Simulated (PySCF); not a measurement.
# C₄H₇: EPR calculation

- system: C₄H₇, multiplicity 2
- method: UKS B3LYP, pcH-1 on C H, non-relativistic, mean-field spin-orbit, GIAO (PySCF 2.14.0)

It belongs to a series of runs on one base structure; here: H removed from sp3 C.

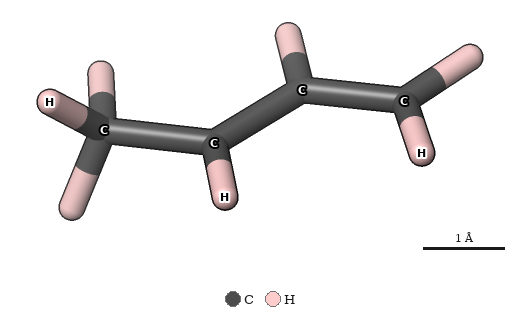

The structure (stick view, seen at an oblique angle).

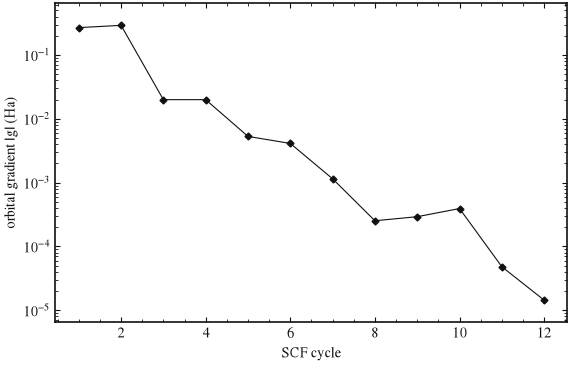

Convergence of the self-consistent field: orbital gradient |g| against the SCF cycle. All cycles printed in the log are drawn one after another.

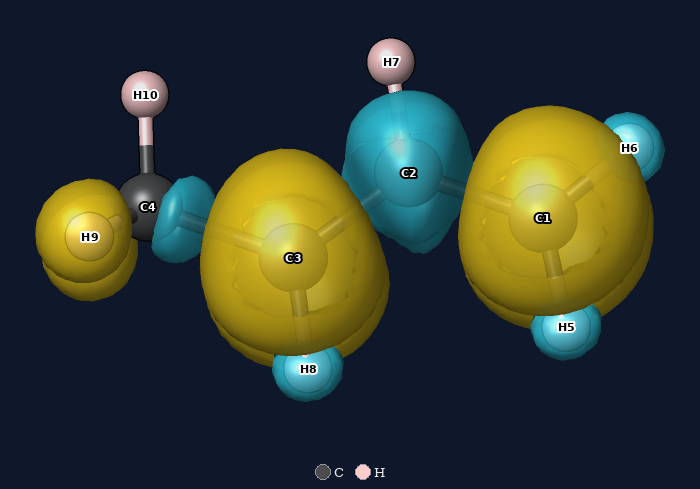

Isosurfaces of the spin density (α minus β) at +0.015 (yellow) and −0.015 e/Å³ (cyan), seen face on. The unpaired spin (1 electron) lies mostly on C1 (about 0.4) and C3 (about 0.4), in electrons by Hirshfeld's partition.

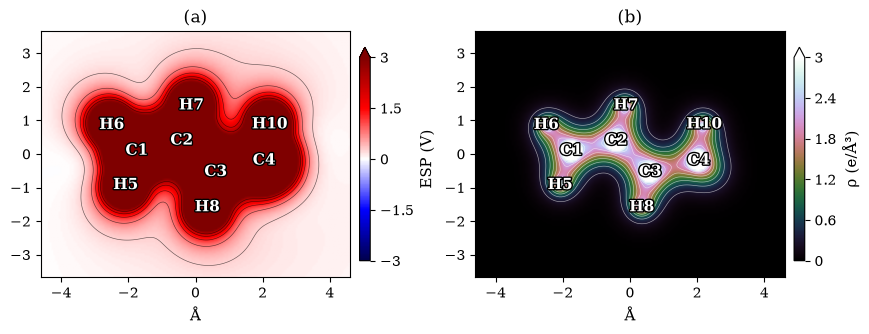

(a) electrostatic potential; (b) total electron density on the plane of atoms C2, C1 and H6. C–C (1.37 Å): ρ is about 2.2 e/Å³ halfway. C–C (1.48 Å): ρ at the midpoint is about 1.8 e/Å³. The potential has no marked negative region in this plane.

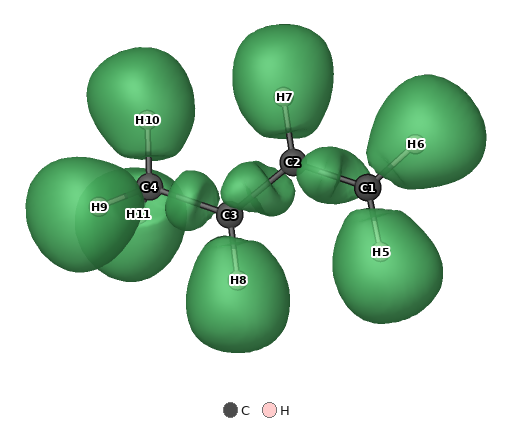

Isosurface of the electron localisation function at 0.75 (green), seen at a tilt. Core shells and regions of very low density are left out. Values along some short contacts: C–H (1.07 Å): the ELF climbs to about 1 towards the hydrogen, as it does in any bond to H; a covalent bond by its length.

These pictures come from the run below.

### The input
```
{"job": {"kind": "epr", "basis": "pcH-1"}, "charge": 0, "multiplicity": 2}
C      2.056281     0.147196    -0.084138
C      0.720872     0.389260    -0.267054
C     -0.291955    -0.380677     0.260371
C     -1.734090    -0.107608     0.055459
H      2.391174    -0.689179     0.503987
H      2.808160     0.779431    -0.518837
H      0.436499     1.245596    -0.867774
H     -0.038055    -1.240484     0.864186
H     -2.236379     0.040330     1.013974
H     -1.885354     0.776530    -0.559367
H     -2.221728    -0.957724    -0.426772
```

The first line tells a small driver script what to run in PySCF; the rest is the geometry in Å.

Launched with:
```bash
OMP_NUM_THREADS=1 python <driver script> task.json out
```

### What the program printed
```
UKS, coarse grid
  cycle   1  E = -156.55591241  |g| = 2.69e-01
  cycle   2  E = -156.55239446  |g| = 2.92e-01
  cycle   3  E = -156.59815573  |g| = 2.00e-02
  cycle   4  E = -156.59839202  |g| = 2.00e-02
  cycle   5  E = -156.59862049  |g| = 5.31e-03
  cycle   6  E = -156.59865427  |g| = 4.12e-03
  cycle   7  E = -156.59866570  |g| = 1.15e-03
  cycle   8  E = -156.59866626  |g| = 2.53e-04
UKS, final grid
  cycle   1  E = -156.59865527  |g| = 2.93e-04
  cycle   2  E = -156.59865524  |g| = 3.93e-04
  cycle   3  E = -156.59865532  |g| = 4.81e-05
  cycle   4  E = -156.59865532  |g| = 1.44e-05
E = -156.59865532 Eh   <S^2> = 0.7758 (exact 0.7500)
g shifts (ppm)      1          2          3
  rmc          -140       -140       -140
  gc              1         34         27
  oz_so          -0        545        721
  total        -140        439        609
hyperfine (MHz)  atom isotope    a_iso     a_fc   dipolar eigenvalues
    0   13C      54.51      54.51    -51.47    -49.68    101.15
    1   13C     -48.14     -48.14    -28.35     11.22     17.13
    2   13C      57.30      57.30    -52.68    -51.49    104.17
    3   13C     -23.02     -23.02     -1.79      0.89      0.90
    4    1H     -39.68     -39.68    -21.53     -1.59     23.12
    5    1H     -41.84     -41.84    -25.18     -0.23     25.41
    6    1H      11.71      11.71     -5.18     -1.23      6.42
    7    1H     -39.75     -39.75    -21.55     -2.19     23.74
    8    1H      76.36      76.36     -3.65     -2.49      6.14
    9    1H       1.93       1.93     -3.05     -2.52      5.57
   10    1H      77.00      77.00     -3.65     -2.49      6.14
```

### Key numbers

| quantity | value |
| --- | --- |
| outcome | converged |
| total energy | −156.598655 hartree |
| ⟨S²⟩ | 0.776 |
| isotropic g | 2.0026 |
| hardware | 1 CPU thread, shared host |
| wall time | 14 s |
| peak memory | 0.59 GiB |

Hardware: one thread of Arm Neoverse V1. The machine was shared with other jobs.
